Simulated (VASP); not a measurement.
# A slab model of Li(100)

Wanted: what it costs to take an electron out of Li(100), held as cut.

Program: VASP 6.6.1. Level of theory: LDA; plane waves and PAW (Li). Results are calculated unless marked as measured.

### 1. Starting point

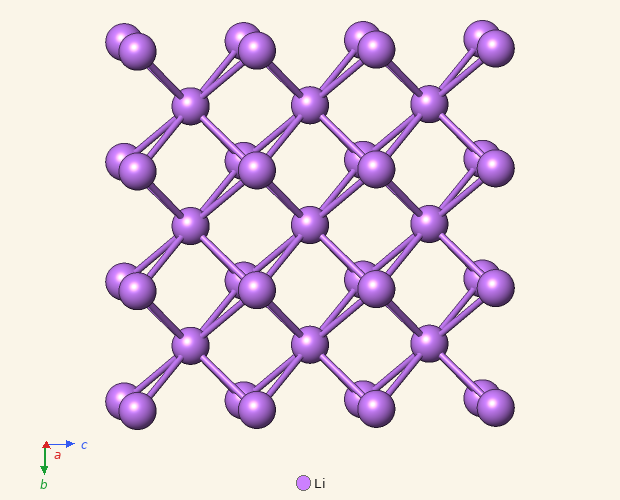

The starting structure, seen from the side, with the c axis across the page (lithium purple). 1×3×1 cells are drawn. Some periodic images of atoms are drawn too.

The cell holds 7 atoms: 7 Li. Cell: a = 3.490 Å, b = 3.490 Å, c = 28.470 Å, α = 90.0°, β = 90.0°, γ = 90.0°. Vacuum lies along c.

Structure file:

```xyz
7
Lattice="3.4900 0.0000 0.0000 0.0000 3.4900 0.0000 0.0000 0.0000 28.4700" Properties=species:S:1:pos:R:3
Li    0.0000    0.0000    9.0000
Li    1.7450    1.7450   10.7450
Li    0.0000    0.0000   12.4900
Li    1.7450    1.7450   14.2350
Li    0.0000    0.0000   15.9800
Li    1.7450    1.7450   17.7250
Li    0.0000    0.0000   19.4700
```

### 2. Potential and states of the slab

A static run writes the electrostatic potential without exchange and correlation (LVHAR), which is flat in the vacuum and gives the level to count from. The dipole correction cancels the field that unlike faces would set up across the vacuum.

File INCAR:

```
SYSTEM = Li
PREC = Normal
ENCUT = 300
EDIFF = 1E-06
NELM = 120
ISMEAR = -1
SIGMA = 0.1
LREAL = .FALSE.
ALGO = Fast
GGA = CA
NBANDS = 21
LORBIT = 11
LWAVE = .FALSE.
LCHARG = .TRUE.
IDIPOL = 3
LDIPOL = .TRUE.
DIPOL = 0.5 0.5 0.5
LVHAR = .TRUE.
LVACPOTAV = .TRUE.
LELF = .TRUE.
NEDOS = 1500
```

File POSCAR:

```
Li
1.0
    3.4900000000      0.0000000000      0.0000000000
    0.0000000000      3.4900000000      0.0000000000
    0.0000000000      0.0000000000     28.4700000000
Li
7
Direct
    0.0000000000      0.0000000000      0.3161222339
    0.5000000000      0.5000000000      0.3774148226
    0.0000000000      0.0000000000      0.4387074113
    0.5000000000      0.5000000000      0.5000000000
    0.0000000000      0.0000000000      0.5612925887
    0.5000000000      0.5000000000      0.6225851774
    0.0000000000      0.0000000000      0.6838777661
```

File KPOINTS:

```
Automatic mesh
0
Gamma
12 12 1
0 0 0
```

File KPOINTS_OPT:

```
Line mode
14
Line-mode
Reciprocal
  0.50000000   0.50000000   0.00000000 M
  0.00000000   0.00000000   0.00000000 GAMMA

  0.00000000   0.00000000   0.00000000 GAMMA
  0.00000000   0.50000000   0.00000000 X

  0.00000000   0.50000000   0.00000000 X
  0.50000000   0.50000000   0.00000000 M
```

PAW data sets: Li (LDA family, release 64).

Command:

```sh
$ mpirun -np 2 vasp_std
```

Output:

```text
[banner, memory and clock lines left out]
running    2 mpi-ranks, on    1 nodes
 distrk:  each k-point on    2 cores,    1 groups
 distr:  one band on    1 cores,    2 groups

 POSCAR found type information on POSCAR Li
 POSCAR found :  1 types and       7 ions
 LDA part: xc-table for (Slater(with rela. corr.)+CA(PZ))
 , standard interpolation
|                                                                             |
|           W    W    AA    RRRRR   N    N  II  N    N   GGGG   !!!           |
|           W    W   A  A   R    R  NN   N  II  NN   N  G    G  !!!           |
|           W    W  A    A  R    R  N N  N  II  N N  N  G       !!!           |
|           W WW W  AAAAAA  RRRRR   N  N N  II  N  N N  G  GGG   !            |
|           WW  WW  A    A  R   R   N   NN  II  N   NN  G    G                |
|           W    W  A    A  R    R  N    N  II  N    N   GGGG   !!!           |
|                                                                             |
|     The number of bands has been changed from the values supplied in        |
|     The orbitals not found in the WAVECAR file will be initialized with     |
|     random numbers, which is usually adequate. For correlated               |
|     calculations, however, you should redo the groundstate calculation.     |
|     I found NBANDS = 21. Now, NBANDS = 22.                                  |
|                                                                             |

 POSCAR, INCAR and KPOINTS ok, starting setup
 FFT: planning ... GRIDC
 FFT: planning ... GRID_SOFT
 FFT: planning ... GRID
 WAVECAR not read
 entering main loop
       N       E                     dE             d eps       ncg     rms          rms(c)
DAV:   1    -0.673963619598E+01   -0.67396E+01   -0.11916E+03  1232   0.114E+02
DAV:   2    -0.144437005367E+02   -0.77041E+01   -0.73992E+01  1630   0.247E+01
DAV:   3    -0.148288348528E+02   -0.38513E+00   -0.38032E+00  1604   0.460E+00
DAV:   4    -0.148449583975E+02   -0.16124E-01   -0.16115E-01  1662   0.975E-01
DAV:   5    -0.148460069025E+02   -0.10485E-02   -0.10485E-02  1792   0.250E-01    0.167E+00
RMM:   6    -0.138914015311E+02    0.95461E+00   -0.83100E-02  1436   0.444E-01    0.140E+00
RMM:   7    -0.136361089018E+02    0.25529E+00   -0.13486E-02  1363   0.206E-01    0.567E-01
RMM:   8    -0.135309327398E+02    0.10518E+00   -0.28902E-02  1614   0.271E-01    0.463E-01
RMM:   9    -0.135420599430E+02   -0.11127E-01   -0.66605E-03  1414   0.132E-01    0.277E-01
RMM:  10    -0.134988296945E+02    0.43230E-01   -0.49673E-03  1550   0.115E-01    0.106E-01
RMM:  11    -0.134993686558E+02   -0.53896E-03   -0.72781E-04  1546   0.551E-02    0.445E-02
RMM:  12    -0.134998281224E+02   -0.45947E-03   -0.69860E-04  1583   0.447E-02    0.287E-02
RMM:  13    -0.135009823087E+02   -0.11542E-02   -0.24277E-04  1546   0.259E-02    0.166E-02
RMM:  14    -0.135012264633E+02   -0.24415E-03   -0.40927E-05  1517   0.136E-02    0.630E-03
RMM:  15    -0.135014659003E+02   -0.23944E-03   -0.39653E-05  1734   0.926E-03    0.282E-03
RMM:  16    -0.135014773542E+02   -0.11454E-04   -0.67588E-06  1519   0.547E-03    0.213E-03
RMM:  17    -0.135015071006E+02   -0.29746E-04   -0.85144E-06  1665   0.354E-03    0.684E-04
RMM:  18    -0.135015186884E+02   -0.11588E-04   -0.82887E-07  1485   0.186E-03    0.708E-04
RMM:  19    -0.135015446994E+02   -0.26011E-04   -0.12042E-06  1559   0.150E-03    0.280E-04
RMM:  20    -0.135015466288E+02   -0.19294E-05   -0.16077E-07  1328   0.816E-04    0.179E-04
RMM:  21    -0.135015483684E+02   -0.17395E-05   -0.94890E-08  1334   0.485E-04    0.951E-05
RMM:  22    -0.135015483924E+02   -0.23983E-07   -0.14114E-08  1101   0.344E-04
|                                                                             |
|           W    W    AA    RRRRR   N    N  II  N    N   GGGG   !!!           |
|           W    W   A  A   R    R  NN   N  II  NN   N  G    G  !!!           |
|           W    W  A    A  R    R  N N  N  II  N N  N  G       !!!           |
|           W WW W  AAAAAA  RRRRR   N  N N  II  N  N N  G  GGG   !            |
|           WW  WW  A    A  R   R   N   NN  II  N   NN  G    G                |
|           W    W  A    A  R    R  N    N  II  N    N   GGGG   !!!           |
|                                                                             |
|     Did not find any points to average over, which means that no vacuum     |
|     field-free region was found. Please increase the size of  your cell     |
|     in the dimension of the dipole correction to obtain accurate            |
|     workfunction values.                                                    |
|                                                                             |

   1 F= -.13501548E+02 E0= -.13437982E+02  d E =-.127132E+00
 Start KPOINTS_OPT (optional k-point list driver)
k-point batch [1-28\42]
       N       E                     dE             ncg
DAV:   1    -0.400816877370E+03   -0.26732E+04     1232
DAV:   2    -0.563839138996E+03   -0.16302E+03     1672
DAV:   3    -0.571867332834E+03   -0.80282E+01     1570
DAV:   4    -0.572031584756E+03   -0.16425E+00     1536
DAV:   5    -0.572036351496E+03   -0.47667E-02     1566
DAV:   6    -0.572036592524E+03   -0.24103E-03     1664
DAV:   7    -0.572036601227E+03   -0.87025E-05     1514
DAV:   8    -0.572036601598E+03   -0.37130E-06     1082
k-point batch [29-42\42]
       N       E                     dE             ncg
DAV:   1     0.777823416790E+03   -0.24076E+04      616
DAV:   2     0.667541557391E+03   -0.11028E+03      840
DAV:   3     0.661573229291E+03   -0.59683E+01      810
DAV:   4     0.661463599268E+03   -0.10963E+00      754
DAV:   5     0.661460969228E+03   -0.26300E-02      820
DAV:   6     0.661460860486E+03   -0.10874E-03      774
DAV:   7     0.661460855146E+03   -0.53407E-05      828
DAV:   8     0.661460854918E+03   -0.22798E-06      532
```

The job ended after 35 s (2 MPI ranks of Intel Xeon Platinum 8488C (Sapphire Rapids), shared host; peak memory 0.37 GiB).

Lines that name or quote the potential files are left out of all logs, and their timing lines are given in words.

Parts of OUTCAR (step 2):

```text
ion  position               nearest neighbor table
   1  0.000  0.000  0.316-   2 3.02   2 3.02   2 3.02   2 3.02
   2  0.500  0.500  0.377-   1 3.02   3 3.02   1 3.02   3 3.02   1 3.02   3 3.02   1 3.02   3 3.02

  LATTYP: Found a simple tetragonal cell.
 ALAT       =     3.4900000000
 C/A-ratio  =     8.1575931232

 Subroutine GETGRP returns: Found 16 space group operations
 (whereof 16 operations were pure point group operations)

The static configuration has the point symmetry D_4h.

 Found     28 irreducible k-points:

   k-points           NKPTS =     28   k-points in BZ     NKDIM =     28   number of bands    NBANDS=     22

   dimension x,y,z NGX =    16 NGY =   16 NGZ =  126
   dimension x,y,z NGXF=    32 NGYF=   32 NGZF=  252

   ENCUT  =  300.0 eV  22.05 Ry    4.70 a.u.   4.93  4.93 40.21*2*pi/ulx,y,z

   NELECT =       7.0000    total number of electrons

 k-points in reciprocal lattice and weights: Automatic mesh
   0.00000000  0.00000000  0.00000000       0.007
   0.08333333  0.00000000  0.00000000       0.028
   0.16666667  0.00000000  0.00000000       0.028
   0.25000000  0.00000000  0.00000000       0.028
   0.33333333  0.00000000  0.00000000       0.028
   0.41666667  0.00000000  0.00000000       0.028
   0.50000000  0.00000000  0.00000000       0.014
   0.08333333  0.08333333  0.00000000       0.028
   0.16666667  0.08333333  0.00000000       0.056
[...]
0.50000000  0.41666667  0.00000000       0.028
   0.50000000  0.50000000  0.00000000       0.007

 dipolmoment           0.000000      0.000000     -0.000000 electrons x Angstroem

 average (electrostatic) potential at core
       1 -34.2756       2 -33.5417       3 -33.5425       4 -33.5238       5 -33.5425
       6 -33.5417       7 -34.2756

 E-fermi :  -1.5225

 k-point     1 :       0.0000    0.0000    0.0000
  band No.  band energies     occupation
      1      -4.8475      2.00000
      2      -4.4431      2.00000
      3      -3.7400      2.00000
      4      -2.8007      1.99999
      5      -1.7851      1.86503
      6      -0.7839      0.00124
      7       0.3193      0.00000
      8       1.3618      0.00000
      9       1.5316      0.00000
     10       2.4306      0.00000
    ...

 k-point     2 :       0.0833    0.0000    0.0000
  band No.  band energies     occupation
      1      -4.7835      2.00000
      2      -4.3792      2.00000
      3      -3.6762      2.00000
      4      -2.7367      1.99999
      5      -1.7198      1.75595
      6      -0.7178      0.00064
      7       0.3823      0.00000
      8       1.4230      0.00000
      9       1.6099      0.00000
     10       2.4855      0.00000
    ...

 k-point     3 :       0.1667    0.0000    0.0000
  band No.  band energies     occupation
      1      -4.5913      2.00000
      2      -4.1875      2.00000
      3      -3.4854      2.00000
      4      -2.5471      1.99993
      5      -1.5307      1.04102
      6      -0.5337      0.00010
      7       0.5406      0.00000
      8       1.5186      0.00000
      9       1.6802      0.00000
     10       1.9918      0.00000
    ...

  Total       -1.7914050     -1.7914050     -0.8939107      0.0000000      0.0000000      0.0000000
  in kB       -8.2768682     -8.2768682     -4.1301555      0.0000000      0.0000000      0.0000000
  external PRESSURE =      -6.8946306 kB  Pullay stress =       0.0000000 kB

  energy-cutoff  :      300.00
  volume of cell :      346.77
      direct lattice vectors                 reciprocal lattice vectors
     3.490000000  0.000000000  0.000000000     0.286532951  0.000000000  0.000000000
     0.000000000  3.490000000  0.000000000     0.000000000  0.286532951  0.000000000
     0.000000000  0.000000000 28.470000000     0.000000000  0.000000000  0.035124693

 POSITION                                       TOTAL-FORCE (eV/Angst)
 -----------------------------------------------------------------------------------
      0.00000      0.00000      9.00000         0.000000     -0.000000      0.035853
      1.74500      1.74500     10.74500        -0.000000      0.000000      0.083446
      0.00000      0.00000     12.49000         0.000000      0.000000     -0.018450
      1.74500      1.74500     14.23500        -0.000000      0.000000     -0.000000
      0.00000      0.00000     15.98000        -0.000000      0.000000      0.018450
      1.74500      1.74500     17.72500        -0.000000      0.000000     -0.083446
      0.00000      0.00000     19.47000        -0.000000     -0.000000     -0.035853
 -----------------------------------------------------------------------------------
    total drift:                               -0.000000     -0.000000     -0.000000

  FREE ENERGIE OF THE ION-ELECTRON SYSTEM (eV)
  ---------------------------------------------------
  free  energy   TOTEN  =       -13.5015483924 eV

  energy  without entropy=      -13.3744159447  energy(sigma->0) =      -13.43798217

 vacuum level on the upper side and lower side of the slab         1.598         1.598

 total charge
# of ion       s       p       d       tot
------------------------------------------
    1        0.106   0.070   0.000   0.176
    2        0.110   0.113   0.000   0.223
    3        0.111   0.108   0.000   0.219
    4        0.110   0.110   0.000   0.221
    5        0.111   0.108   0.000   0.219
    6        0.110   0.113   0.000   0.223
    7        0.106   0.070   0.000   0.176
--------------------------------------------------
tot          0.765   0.692   0.000   1.457

[... 3 further parts left out ...]
```

This run has no spin polarisation. Its electron count is odd, so without a moment it is a metal by construction.

This step gave:

| Quantity | Value |
| --- | --- |
| electronic cycles | 22 |
| electrons | 7 |
| free energy (TOTEN) | -13.50 eV |
| energy at zero smearing | -13.44 eV |
| Fermi energy | -1.522 eV |
| metallic | yes |
| DOS at the Fermi level | 3.897 states/eV/cell |
| dipole moment | 0, 0, 0 e·Å |
| vacuum levels | 1.598, 1.598 eV |
| work functions of the upper and lower face | 3.120, 3.120 eV |

The electronic bands at the labelled points (eV, zero at the Fermi level; # counts the bands kept):

```
point     #1     #2     #3     #4     #5    #6    #7    #8
    M   0.41   0.41   0.92   0.92   1.81  1.81  3.08  3.08
    Γ  -3.33  -2.92  -2.22  -1.28  -0.26  0.74  1.84  2.88
    X  -1.01  -0.97  -0.68  -0.58  -0.14  0.01  0.30  2.26
    M   0.41   0.41   0.92   0.92   1.81  1.81  3.08  3.08
```

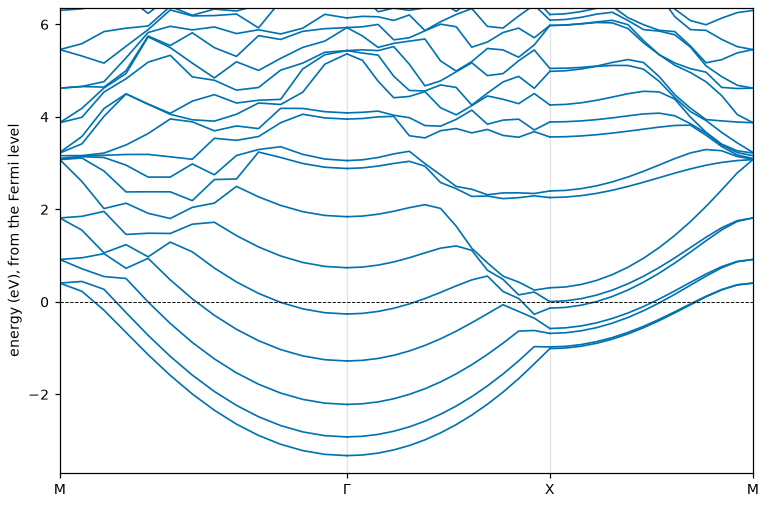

Electronic bands along the path.

The density of states has structure finer than the step of the table below, so its rows give means over 0.5 eV, whole bins alone (the curve runs from -4.31 to 7.94 eV). Peaks (eV: height): total 0.32: 4.42, 2.54: 5.01, 5.10: 6.73, 6.11: 8.70; Li s -1.13: 0.279, 2.44: 0.256, 3.99: 0.342, 5.05: 0.288, 6.06: 0.415; Li p 0.37: 0.778, 2.59: 0.662, 5.05: 0.786, 6.11: 1.09, 7.46: 0.699.

Means over bins of 0.049 eV. Table of density of states by energy, zero at the Fermi level; means over each step; values in states/eV/cell:

```
energy (eV)    total    Li s     Li p
       -4.0  0.00206  3.7e-4        0
       -3.5    0.158  0.0284  0.00199
       -3.0    0.874   0.148   0.0234
       -2.5     1.41   0.216   0.0672
       -2.0     1.90   0.259    0.131
       -1.5     2.16   0.256    0.197
       -1.0     2.69   0.269    0.296
       -0.5     2.92   0.232    0.391
        0.0     3.82   0.212    0.598
        0.5     4.10   0.131    0.744
        1.0     3.80  0.0841    0.712
        1.5     2.08  0.0259    0.405
        2.0     2.29  0.0710    0.364
        2.5     4.43   0.215    0.571
        3.0     3.14   0.107    0.433
        3.5     4.28   0.237    0.500
        4.0     5.86   0.312    0.630
        4.5     5.64   0.211    0.619
        5.0     6.23   0.251    0.738
        5.5     5.01   0.168    0.612
        6.0     7.37   0.352    0.937
        6.5     4.92   0.308    0.658
        7.0     4.02   0.215    0.664
        7.5     3.57   0.195    0.652
```

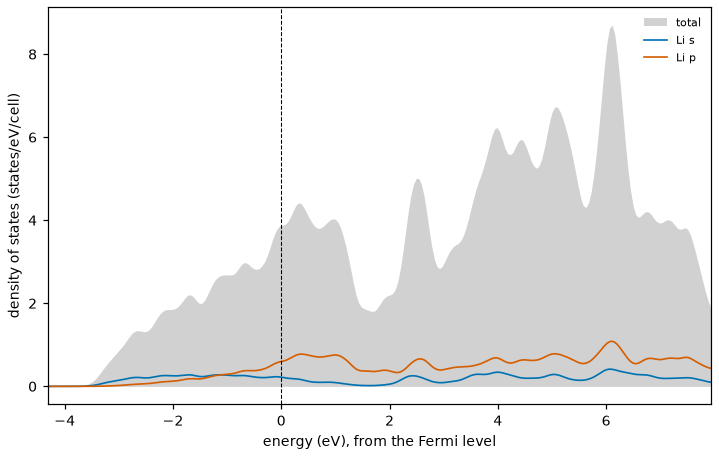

Density of states, plotted against energy.

The planar average of the electrostatic potential oscillates, so the rows of the table below give means over windows of 1.7 Å about each position, cut where the curve ends. Its maxima inside the range that stand out by 2 % of the span (Å: eV): 9.9: 0.809, 11.6: 0.902, 13.3: 0.922, 15.1: 0.922, 16.8: 0.902, 18.5: 0.809. Its minima: 9.0: -2.00, 10.7: -1.60, 12.5: -1.59, 14.2: -1.62, 15.9: -1.59, 17.7: -1.60, 19.4: -2.00.

Zero at the Fermi level. The planar average of the electrostatic potential by height; means over each step:

```
height (Å)  planar average of the electrostatic potential (eV)
      0.85                                                3.12
      2.55                                                3.12
      4.25                                                3.12
      5.95                                                3.06
      7.65                                                1.98
      9.35                                              -0.616
     11.05                                              -0.378
     12.75                                              -0.376
     14.45                                              -0.385
     16.15                                              -0.389
     17.85                                              -0.403
     19.55                                              -0.585
     21.25                                                2.56
     22.95                                                3.09
     24.65                                                3.12
     26.35                                                3.12
     28.05                                                3.12
```

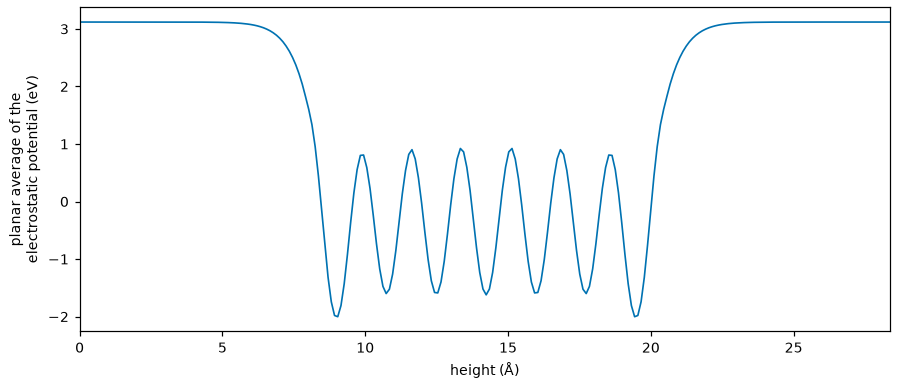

Planar average of the electrostatic potential against height.

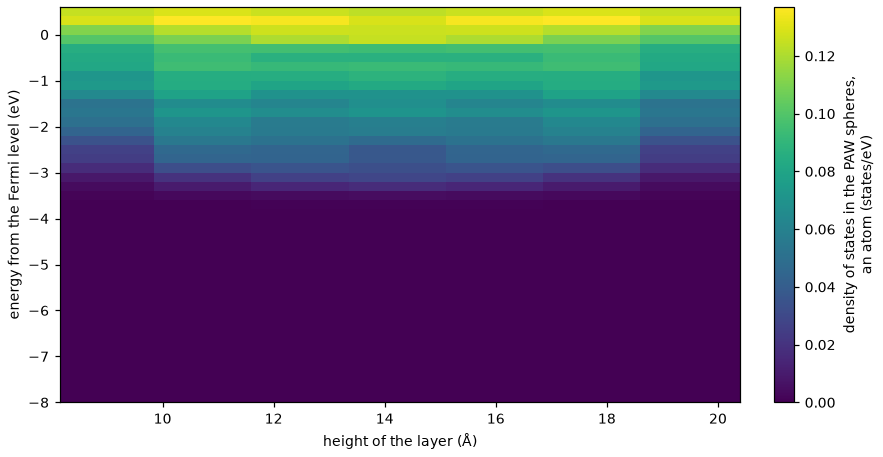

Density of states in the PAW spheres, an atom over height of the layer and energy from the Fermi level.

(Continued in part 2 of 2.)

[Lines on the potential files, build, host, timing and source positions are cut from VASP's logs without a mark.]

[Logs are printed without paths, hosts, clocks, repeated set-up lines and the standing remarks that a program may print on its own settings, such as how far it seeks lower states.]

[Hosts, paths, dates, database ids (printed as entryN), source tags and the programs' standing remarks are cut or masked in the printed files.]

[Runs that stopped without an error message from VASP are left out.]

[In band tables of VASP the shares of atoms and orbitals are scaled to a sum of 1 inside the atoms' spheres.]
